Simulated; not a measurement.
# Dielectric response of LiF (001) films, part 4 of 7

Wanted: ε of rocksalt LiF (001) by finite fields on slabs, and the band edges against the vacuum where run.

Plane-wave DFT, PBE, built-in PAW (the session's first sound run).

So far, gap on the k-mesh (eV): step 2 (relaxation, 6 atoms, units 3) 6.83; step 15 (relaxing the film, 10 atoms, units 5) 6.87; step 16 (the relaxed film, single point, 10 atoms, units 5) 6.86; step 17 (atoms held, 10 atoms, units 5, field 0.05 V/Å) 6.58; step 18 (atoms held, 10 atoms, units 5, field -0.05 V/Å) 6.58.

### Step 20. Field on, atoms free, 10 atoms, units 5, field 0.05 V/Å

This step: plane-wave DFT, PBE, built-in PAW.

The same pair of relaxations in the field for this thickness.

input.yaml reads:

```yaml
crystal:
  lattice:
    - [2.84964033, 0.0, 0.0]
    - [0.0, 2.84964033, 0.0]
    - [0.0, 0.0, 26.06]
  atoms:
    - { symbol: Li, position: [0.5, 0.5, 0.3446112096] }
    - { symbol: F, position: [0.0, 0.0, 0.3419939332] }
    - { symbol: Li, position: [0.0, 0.0, 0.4209759519] }
    - { symbol: F, position: [0.5, 0.5, 0.4214235786] }
    - { symbol: Li, position: [0.5, 0.5, 0.5000000001] }
    - { symbol: F, position: [0.0, 0.0, 0.5000000001] }
    - { symbol: Li, position: [0.0, 0.0, 0.579024048] }
    - { symbol: F, position: [0.5, 0.5, 0.5785764213] }
    - { symbol: Li, position: [0.5, 0.5, 0.6553887905] }
    - { symbol: F, position: [0.0, 0.0, 0.6580060666] }
kpoints:
  mp_grid: { grid: [10, 10, 1] }
hamiltonian:
  xc: pbe
scf:
  occupations: { method: fixed }
  convergence: { dr2_threshold: 1.0e-10 }
efield:
  axis: 3
  dipole_correction: true
  ramp_position: 0.97
  ramp_width: 0.06
  amplitude: 0.05
relax:
  f_tol: 0.0006
  max_steps: 70
output:
  write_potential: true
  write_density: true
  volumetric_format: npy
```

On the command line:

```bash
> dft run input.yaml --threads 4 --pin off --max-ram 16384MiB --backend cpu --events-out ev --progress --plain --runs-dir out
```

Numbers of over 12 decimals in the logs are rounded to 6 here.

What it wrote:

```text
[...]
Crystal: 10 atoms, lattice volume = 211.619 Å³
Basis set: ecut = 420 eV, 4139 PW (Γ), exchange–correlation on 40×40×360 points (8 copies of the dense FFT grid, shifted against one another)
Bands: 35, of which v1, the nominal top of the filled ones, is band 25 counted from 1 (24 counted from 0)
Symmetry: 8 space group operations
k-points: 21 of 100
[...]
- { symbol: Li, position: [0.5, 0.5, 0.344664] }
    - { symbol: F, position: [0, 0.0, 0.341873] }
    - { symbol: Li, position: [0, 0.0, 0.421030] }
    - { symbol: F, position: [0.5, 0.5, 0.421345] }
    - { symbol: Li, position: [0.5, 0.5, 0.500079] }
    - { symbol: F, position: [0, 0.0, 0.499932] }
    - { symbol: Li, position: [0, 0.0, 0.579115] }
    - { symbol: F, position: [0.5, 0.5, 0.578533] }
    - { symbol: Li, position: [0.5, 0.5, 0.655494] }
    - { symbol: F, position: [0, 0.0, 0.657937] }
[key lines of the parts left out:]
SCF converged after 5 iterations
Free energy (F): -5080.568979 eV
Fermi energy:    -4.255806 eV
Dipole field:    D = 0.019254 V/Å  (p = 0.022517 e·Å, saw-weighted, corrected)
```

Elapsed: 12 s, on 4 threads of Arm Neoverse V1, shared host; peak memory 0.52 GiB.

Hardly anything moved in the relaxation; the energy changed by under 0.2 meV an atom.

The relaxation took 4 steps and lowered the energy by 2.5e-4 eV; the largest force on the free atoms ends at 4.7e-4 eV/Å.

The dipole is 0.0225 e·Å, and the gap on the mesh 6.780 eV.

### Step 21. Relaxing in the field, 10 atoms, units 5, field -0.05 V/Å

The opposite sign, again from the field-free geometry; the difference of the two cancels what relaxes without a field.

input.yaml, as its differences from that of step 20:

```diff
@@ -28,3 +28,3 @@
   ramp_width: 0.06
-  amplitude: 0.05
+  amplitude: -0.05
 relax:
```

What it wrote:

```text
[...]
Crystal: 10 atoms, lattice volume = 211.619 Å³
Basis set: ecut = 420 eV, 4139 PW (Γ), exchange–correlation on 40×40×360 points (8 copies of the dense FFT grid, shifted against one another)
Bands: 35, of which v1, the nominal top of the filled ones, is band 25 counted from 1 (24 counted from 0)
Symmetry: 8 space group operations
k-points: 21 of 100
[...]
- { symbol: Li, position: [0.5, 0.5, 0.344506] }
    - { symbol: F, position: [0, 0.0, 0.342063] }
    - { symbol: Li, position: [0, 0.0, 0.420885] }
    - { symbol: F, position: [0.5, 0.5, 0.421467] }
    - { symbol: Li, position: [0.5, 0.5, 0.499921] }
    - { symbol: F, position: [0, 0.0, 0.500068] }
    - { symbol: Li, position: [0, 0.0, 0.578970] }
    - { symbol: F, position: [0.5, 0.5, 0.578655] }
    - { symbol: Li, position: [0.5, 0.5, 0.655336] }
    - { symbol: F, position: [0, 0.0, 0.658127] }
[key lines of the parts left out:]
SCF converged after 5 iterations
Free energy (F): -5080.568979 eV
Fermi energy:    -4.255805 eV
Dipole field:    D = -0.019254 V/Å  (p = -0.022517 e·Å, saw-weighted, corrected)
```

Elapsed: 12 s, on 4 threads; peak memory 0.52 GiB; 46 s of CPU time.

No atom moved by 0.005 Å in the relaxation.

The relaxation took 4 steps and lowered the energy by 2.5e-4 eV; the largest force on the free atoms ends at 4.7e-4 eV/Å.

The dipole is -0.0225 e·Å, and the gap on the mesh 6.780 eV.

### Step 22. Response with the atoms relaxed, 10 atoms, units 5

This step: plane-wave DFT, PBE, built-in PAW; response to a field along the normal, atoms relaxed.

Local field over the applied field, running mean. From the potentials at -0.05 and 0.05 V/Å; running mean over 2.015 Å, taken twice. Table of local field over applied field by z:

```
z (Å)  local field over applied field
    5                           0.998
    6                           0.976
    7                           0.768
    8                           0.415
    9                           0.153
   10                          0.0312
   11                          0.0463
   12                          0.0822
   13                          0.0769
   14                          0.0814
   15                          0.0506
   16                          0.0332
   17                           0.138
   18                           0.390
   19                           0.753
   20                           0.972
   21                           0.998
   22                           1.000
```

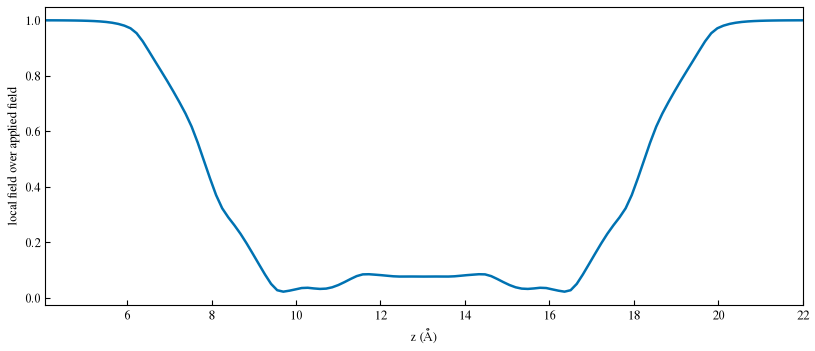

Local field over applied field against z.

The induced dipole is that of a conductor 10.04 Å thick.

### Step 23. Relaxing the film, 12 atoms, units 6

This step: plane-wave DFT, PBE, built-in PAW.

System of this step: LiF (001), 6 units. The cell holds 12 atoms: 6 Li and 6 F. Its edges and angles: a = 2.850 Å, b = 2.850 Å, c = 28.075 Å, α = 90.0°, β = 90.0°, γ = 90.0°. It derives from LiF (rocksalt LiF). Vacuum lies along c.

The next thickness, treated alike, so that differences show the interior and the faces cancel.

input.yaml reads:

```yaml
crystal:
  lattice:
    - [2.84964033, 0.0, 0.0]
    - [0.0, 2.84964033, 0.0]
    - [0.0, 0.0, 28.075]
  atoms:
    - { symbol: Li, position: [0.5, 0.5, 0.320569902] }
    - { symbol: F, position: [0.0, 0.0, 0.320569902] }
    - { symbol: Li, position: [0.0, 0.0, 0.3923419412] }
    - { symbol: F, position: [0.5, 0.5, 0.3923419412] }
    - { symbol: Li, position: [0.5, 0.5, 0.4641139804] }
    - { symbol: F, position: [0.0, 0.0, 0.4641139804] }
    - { symbol: Li, position: [0.0, 0.0, 0.5358860196] }
    - { symbol: F, position: [0.5, 0.5, 0.5358860196] }
    - { symbol: Li, position: [0.5, 0.5, 0.6076580588] }
    - { symbol: F, position: [0.0, 0.0, 0.6076580588] }
    - { symbol: Li, position: [0.0, 0.0, 0.679430098] }
    - { symbol: F, position: [0.5, 0.5, 0.679430098] }
kpoints:
  mp_grid: { grid: [10, 10, 1] }
hamiltonian:
  xc: pbe
scf:
  occupations: { method: fixed }
  convergence: { dr2_threshold: 1.0e-09 }
efield:
  axis: 3
  dipole_correction: true
  ramp_position: 0.97
  ramp_width: 0.06
relax:
  f_tol: 0.003
  max_steps: 100
output:
  write_potential: true
  write_density: true
  volumetric_format: npy
```

What it wrote:

```text
[...]
Crystal: 12 atoms, lattice volume = 227.982 Å³
Basis set: ecut = 420 eV, 4481 PW (Γ), exchange–correlation on 40×40×384 points (8 copies of the dense FFT grid, shifted against one another)
Bands: 42, of which v1, the nominal top of the filled ones, is band 30 counted from 1 (29 counted from 0)
Symmetry: 8 space group operations
k-points: 21 of 100
[...]
- { symbol: F, position: [0.5, 0.5, 0.390580] }
    - { symbol: Li, position: [0.5, 0.5, 0.463551] }
    - { symbol: F, position: [0, 0.0, 0.463472] }
    - { symbol: Li, position: [0, 0.0, 0.536449] }
    - { symbol: F, position: [0.5, 0.5, 0.536528] }
    - { symbol: Li, position: [0.5, 0.5, 0.609849] }
    - { symbol: F, position: [0, 0.0, 0.609420] }
    - { symbol: Li, position: [0, 0.0, 0.680709] }
    - { symbol: F, position: [0.5, 0.5, 0.683142] }
[key lines of the parts left out:]
SCF converged after 6 iterations
Free energy (F): -6096.738143 eV
Fermi energy:    -3.876902 eV
Dipole field:    D = 0.000000 V/Å  (p = 0.000000 e·Å, saw-weighted, corrected)
Work function:   Φ+ = 7.6643 eV   Φ− = 7.6643 eV
```

The job ended after 19 s (4 threads; peak memory 0.59 GiB).

Step by step:

```
step  energy less that of the first step (eV)  largest force component (eV/Å)
   1                                   0.0000                          0.3634
   2                                  -0.0225                          0.1031
   3                                  -0.0272                          0.0282
   4                                  -0.0287                          0.0038
   5                                  -0.0287                          0.0007
```

The run keeps the 8 symmetry operations that it works with, so distortions that break them were not tested.

The atoms that moved most (Å):

```
atom     dx     dy      dz  length
  F2  0.000  0.000  -0.104   0.104
 F12  0.000  0.000   0.104   0.104
 Li9  0.000  0.000   0.062   0.062
 Li3  0.000  0.000  -0.062   0.062
  F4  0.000  0.000  -0.049   0.049
 F10  0.000  0.000   0.049   0.049
Li11  0.000  0.000   0.036   0.036
 Li1  0.000  0.000  -0.036   0.036
```

Final coordinates:

```cif
data_structure
_symmetry_space_group_name_H-M 'P 1'
_symmetry_Int_Tables_number 1
_cell_length_a 2.8496
_cell_length_b 2.8496
_cell_length_c 28.0750
_cell_angle_alpha 90.000
_cell_angle_beta 90.000
_cell_angle_gamma 90.000
_cell_volume 227.98
loop_
_atom_site_label
_atom_site_type_symbol
_atom_site_fract_x
_atom_site_fract_y
_atom_site_fract_z
_atom_site_occupancy
Li1 Li 0.50000 0.50000 0.31929 1
F2 F 0.00000 0.00000 0.31686 1
Li3 Li 0.00000 0.00000 0.39015 1
F4 F 0.50000 0.50000 0.39058 1
Li5 Li 0.50000 0.50000 0.46355 1
F6 F 0.00000 0.00000 0.46347 1
Li7 Li 0.00000 0.00000 0.53645 1
F8 F 0.50000 0.50000 0.53653 1
Li9 Li 0.50000 0.50000 0.60985 1
F10 F 0.00000 0.00000 0.60942 1
Li11 Li 0.00000 0.00000 0.68071 1
F12 F 0.50000 0.50000 0.68314 1
```

The relaxation took 5 steps and lowered the energy by 0.029 eV; the largest force on the free atoms ends at 7.0e-4 eV/Å.

The gap is 6.87 eV, with the valence edge 7.66 eV and the conduction edge 0.80 eV under the upper vacuum level.

### Step 24. The relaxed film, single point, 12 atoms, units 6

The next thickness, treated alike, so that differences show the interior and the faces cancel.

input.yaml, the sections that differ from step 23:

```yaml
crystal:
  lattice:
    - [2.84964033, 0.0, 0.0]
    - [0.0, 2.84964033, 0.0]
    - [0.0, 0.0, 28.075]
  atoms:
    - { symbol: Li, position: [0.5, 0.5, 0.3192909391] }
    - { symbol: F, position: [0.0, 0.0, 0.3168577871] }
    - { symbol: Li, position: [0.0, 0.0, 0.390150946] }
    - { symbol: F, position: [0.5, 0.5, 0.3905795261] }
    - { symbol: Li, position: [0.5, 0.5, 0.4635511973] }
    - { symbol: F, position: [0.0, 0.0, 0.4634715792] }
    - { symbol: Li, position: [0.0, 0.0, 0.5364488058] }
    - { symbol: F, position: [0.5, 0.5, 0.5365284185] }
    - { symbol: Li, position: [0.5, 0.5, 0.6098490564] }
    - { symbol: F, position: [0.0, 0.0, 0.6094204724] }
    - { symbol: Li, position: [0.0, 0.0, 0.6807090612] }
    - { symbol: F, position: [0.5, 0.5, 0.6831422109] }
output:
  eigenvalues: true
  write_potential: true
  write_density: true
  volumetric_format: npy
# kpoints, hamiltonian, scf, efield: as in step 23
# relax: removed
```

What it wrote:

```text
[...]
Crystal: 12 atoms, lattice volume = 227.982 Å³
Basis set: ecut = 420 eV, 4481 PW (Γ)
Bands: 42, of which v1, the nominal top of the filled ones, is band 30 counted from 1 (29 counted from 0)
Symmetry: 8 space group operations
k-points: 21 of 100
[...]
k-point 1: bands = [... 26 lower, -4.1456, -4.0338, -4.0247, -3.9995, 3.1670, 3.1776, 4.1500, 4.8061, ... 8 higher]
  k-point 2: bands = [... 26 lower, -4.1317, -4.1154, -3.9825, -3.9690, 3.6889, 3.6978, 4.7003, 5.3482, ... 8 higher]
  k-point 20: bands = [... 26 lower, -4.8635, -4.8635, -4.2546, -4.2546, 10.4280, 10.4280, 10.6960, 10.6960, ... 8 higher]
[key lines of the parts left out:]
SCF converged after 9 iterations
Free energy (F): -6096.738744 eV
Fermi energy:    -3.877187 eV
Dipole field:    D = 0.000000 V/Å  (p = 0.000000 e·Å, saw-weighted, corrected)
Work function:   Φ+ = 7.6645 eV   Φ− = 7.6645 eV
```

It took 6.5 s on 4 threads; peak memory 0.61 GiB; 25 s of CPU time.

The gap is 6.87 eV, with the valence edge 7.66 eV and the conduction edge 0.80 eV under the upper vacuum level.

### Step 25. Single point, 12 atoms, units 6, field 0.05 V/Å

input.yaml, as its differences from that of step 24:

```diff
@@ -24,3 +24,3 @@
   occupations: { method: fixed }
-  convergence: { dr2_threshold: 1.0e-09 }
+  convergence: { dr2_threshold: 1.0e-10 }
 efield:
@@ -30,4 +30,4 @@
   ramp_width: 0.06
+  amplitude: 0.05
 output:
-  eigenvalues: true
   write_potential: true
```

What it wrote:

```text
[...]
Crystal: 12 atoms, lattice volume = 227.982 Å³
Basis set: ecut = 420 eV, 4481 PW (Γ)
Bands: 42, of which v1, the nominal top of the filled ones, is band 30 counted from 1 (29 counted from 0)
Symmetry: 8 space group operations
k-points: 21 of 100
[...]
k-point 0: bands = [... 26 lower, -4.1170, -4.0770, -3.9186, -3.9186, 2.7787, 3.2032, 3.8408, 4.7087, ... 8 higher]
  k-point 1: bands = [... 26 lower, -4.1219, -4.1057, -3.9855, -3.9032, 2.9573, 3.3817, 4.0252, 4.8926, ... 8 higher]
  k-point 2: bands = [... 26 lower, -4.1740, -4.0785, -4.0471, -3.8625, 3.4799, 3.9015, 4.5738, 5.4352, ... 8 higher]
  k-point 20: bands = [... 26 lower, -4.8532, -4.8475, -4.3788, -4.1305, 10.2607, 10.5945, 10.6224, 10.6224, ... 8 higher]
[key lines of the parts left out:]
SCF converged after 12 iterations
Free energy (F): -6096.739117 eV
Fermi energy:    -3.753029 eV
Dipole field:    D = 0.011848 V/Å  (p = 0.014927 e·Å, saw-weighted, corrected)
```

The job ended after 7.3 s (4 threads; peak memory 0.6 GiB; 28 s of CPU time).

The dipole is 0.0149 e·Å, and the gap on the mesh 6.532 eV.

### Step 26. Single point, 12 atoms, units 6, field -0.05 V/Å

input.yaml, as its differences from that of step 25:

```diff
@@ -30,3 +30,3 @@
   ramp_width: 0.06
-  amplitude: 0.05
+  amplitude: -0.05
 output:
```

What it wrote:

```text
[...]
Crystal: 12 atoms, lattice volume = 227.982 Å³
Basis set: ecut = 420 eV, 4481 PW (Γ)
Bands: 42, of which v1, the nominal top of the filled ones, is band 30 counted from 1 (29 counted from 0)
Symmetry: 8 space group operations
k-points: 21 of 100
[...]
k-point 0: bands = [... 26 lower, -4.1170, -4.0770, -3.9186, -3.9186, 2.7787, 3.2032, 3.8408, 4.7087, ... 8 higher]
  k-point 1: bands = [... 26 lower, -4.1219, -4.1057, -3.9855, -3.9032, 2.9573, 3.3817, 4.0252, 4.8926, ... 8 higher]
  k-point 2: bands = [... 26 lower, -4.1740, -4.0785, -4.0471, -3.8625, 3.4799, 3.9015, 4.5738, 5.4352, ... 8 higher]
  k-point 20: bands = [... 26 lower, -4.8532, -4.8475, -4.3788, -4.1305, 10.2607, 10.5945, 10.6224, 10.6224, ... 8 higher]
[key lines of the parts left out:]
SCF converged after 12 iterations
Free energy (F): -6096.739117 eV
Fermi energy:    -3.753026 eV
Dipole field:    D = -0.011848 V/Å  (p = -0.014927 e·Å, saw-weighted, corrected)
```

It took 7.4 s on 4 threads; peak memory 0.6 GiB; 29 s of CPU time.

The dipole is -0.0149 e·Å, and the gap on the mesh 6.532 eV.

### Step 27. Response with the atoms held, 12 atoms, units 6

This step: plane-wave DFT, PBE, built-in PAW; response to a field along the normal, atoms held.

Local field over the applied field, running mean. From the potentials at -0.05 and 0.05 V/Å; running mean over 2.015 Å, taken twice. Table of local field over applied field by z:

```
z (Å)  local field over applied field
    4                           1.000
    6                           0.981
    8                           0.663
   10                           0.473
   12                           0.487
   14                           0.486
   16                           0.487
   18                           0.474
   20                           0.646
   22                           0.977
```

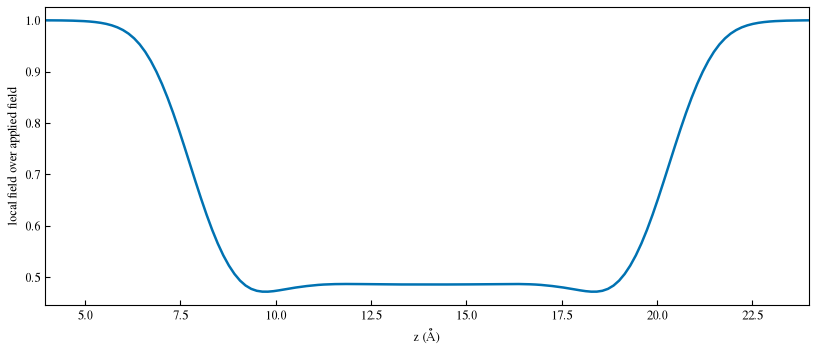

Local field over applied field, plotted against z.

The induced dipole is that of a conductor 6.65 Å thick.

### Step 28. Relaxing the film, 16 atoms, units 8

This step: plane-wave DFT, PBE, built-in PAW.

System of this step: LiF (001), 8 units. The cell holds 16 atoms: 8 Li and 8 F. Its edges and angles: a = 2.850 Å, b = 2.850 Å, c = 32.105 Å, α = 90.0°, β = 90.0°, γ = 90.0°. It derives from LiF (rocksalt LiF). Vacuum lies along c.

The next thickness, treated alike, so that differences show the interior and the faces cancel.

input.yaml reads:

```yaml
crystal:
  lattice:
    - [2.84964033, 0.0, 0.0]
    - [0.0, 2.84964033, 0.0]
    - [0.0, 0.0, 32.105]
  atoms:
    - { symbol: Li, position: [0.5, 0.5, 0.2803301666] }
    - { symbol: F, position: [0.0, 0.0, 0.2803301666] }
    - { symbol: Li, position: [0.0, 0.0, 0.3430929762] }
    - { symbol: F, position: [0.5, 0.5, 0.3430929762] }
    - { symbol: Li, position: [0.5, 0.5, 0.4058557857] }
    - { symbol: F, position: [0.0, 0.0, 0.4058557857] }
    - { symbol: Li, position: [0.0, 0.0, 0.4686185952] }
    - { symbol: F, position: [0.5, 0.5, 0.4686185952] }
    - { symbol: Li, position: [0.5, 0.5, 0.5313814048] }
    - { symbol: F, position: [0.0, 0.0, 0.5313814048] }
    - { symbol: Li, position: [0.0, 0.0, 0.5941442143] }
    - { symbol: F, position: [0.5, 0.5, 0.5941442143] }
    - { symbol: Li, position: [0.5, 0.5, 0.6569070238] }
    - { symbol: F, position: [0.0, 0.0, 0.6569070238] }
    - { symbol: Li, position: [0.0, 0.0, 0.7196698334] }
    - { symbol: F, position: [0.5, 0.5, 0.7196698334] }
kpoints:
  mp_grid: { grid: [10, 10, 1] }
hamiltonian:
  xc: pbe
scf:
  occupations: { method: fixed }
  convergence: { dr2_threshold: 1.0e-09 }
efield:
  axis: 3
  dipole_correction: true
  ramp_position: 0.97
  ramp_width: 0.06
relax:
  f_tol: 0.003
  max_steps: 100
output:
  write_potential: true
  write_density: true
  volumetric_format: npy
```

What it wrote:

```text
[...]
Crystal: 16 atoms, lattice volume = 260.707 Å³
Basis set: ecut = 420 eV, 5135 PW (Γ), exchange–correlation on 40×40×432 points (8 copies of the dense FFT grid, shifted against one another)
Bands: 56, of which v1, the nominal top of the filled ones, is band 40 counted from 1 (39 counted from 0)
Symmetry: 8 space group operations
k-points: 21 of 100
[...]
- { symbol: F, position: [0.5, 0.5, 0.468059] }
    - { symbol: Li, position: [0.5, 0.5, 0.531948] }
    - { symbol: F, position: [0, 0.0, 0.531941] }
    - { symbol: Li, position: [0, 0.0, 0.595779] }
    - { symbol: F, position: [0.5, 0.5, 0.595842] }
    - { symbol: Li, position: [0.5, 0.5, 0.659984] }
    - { symbol: F, position: [0, 0.0, 0.659607] }
    - { symbol: Li, position: [0, 0.0, 0.721967] }
    - { symbol: F, position: [0.5, 0.5, 0.724095] }
[key lines of the parts left out:]
SCF converged after 7 iterations
Free energy (F): -8129.077583 eV
Fermi energy:    -3.243549 eV
Dipole field:    D = -0.000000 V/Å  (p = -0.000001 e·Å, saw-weighted, corrected)
Work function:   Φ+ = 7.6644 eV   Φ− = 7.6641 eV
```

Wall time 35 s (4 threads); peak memory 0.72 GiB.

The relaxation took 5 steps and lowered the energy by 0.032 eV; the largest force on the free atoms ends at 0.0012 eV/Å.

The gap is 6.87 eV, with the valence edge 7.66 eV and the conduction edge 0.80 eV under the upper vacuum level.

[end of part 4 of 7]

[Logs are printed without paths, hosts, clocks, repeated set-up lines and the standing remarks that a program may print on its own settings, such as how far it seeks lower states.]

[Hosts, paths, dates, database ids (printed as entryN), source tags and the programs' standing remarks are cut or masked in the printed files.]

[Maps of the electrostatic potential energy from the program leave out the sawtooth potential of an applied field or a dipole correction, so their vacuum need not be flat; planar profiles and work functions include it.]
